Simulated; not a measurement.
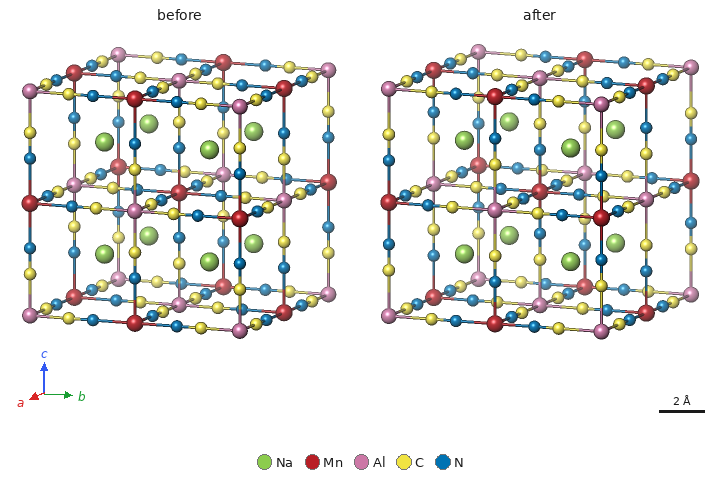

The structure of solid Na₂MnAlC₆N₆ (a generated structure, set up in Fm-3m) (coarse preliminary run) before (left) and after (right) a relaxation, at one scale.

A ball-and-stick model of the conventional cell (4 times the calculation's cell), seen slightly off an axis. Lengths and directions refer to the drawn axes.

Method: DFT PBE, scalar-relativistic, plane waves, PAW. Settings: plane-wave cutoff 420 eV; k-point mesh 4 × 4 × 4; occupations gaussian; smearing width 0.1 eV; collinear spin; cell and atoms relaxed; force threshold 0.04 eV/Å; at most 70 steps.

What changed between the two?

The largest moves relative to the cell, 0.17 Å, are those of C atoms. By element the largest moves are C 0.17 Å, N 0.16 Å. Al and Na and Mn stay in place. Cell: a = b = c 10.150 → 10.282 Å (+1.3 %). Volume +4.0 %. Near-neighbour distances that change, for instance: Al–C 1.875 → 2.067 Å, Mn–N 2.030 → 1.896 Å, C–N 1.170 → 1.178 Å. The space group stays Fm-3m (No. 225). Over 4 accepted moves (6 points after the start) the energy falls by 138 meV per atom. Largest force component: 2.3 eV/Å at the start, 0.029 eV/Å at the end. Pressure: 5.20 GPa at the start and 0.17 GPa at the end. The line search rejected the trial step at point 2 of the run. The SCF was repeated once at an unchanged geometry on a basis and grid sized afresh for the cell, which shifted the energy by 1.7 meV per atom at most. The program noted that the starting moments weren't kept. The run may lie on a higher electronic state than the lowest, so the end point isn't shown to be the ground-state structure.

Cost: the PBE cell relaxation behind this (16 atoms in its input) needed 97 s of wall time on one thread of AMD EPYC 9R45 (Zen 5), with a peak memory of 1 GiB. Launch command: `dft run input.yaml --threads 1 --pin off --max-ram 2560MiB --backend cpu --events-out ev --progress --plain --runs-dir out`. The host was shared, so the time is rough. The program was a development build.
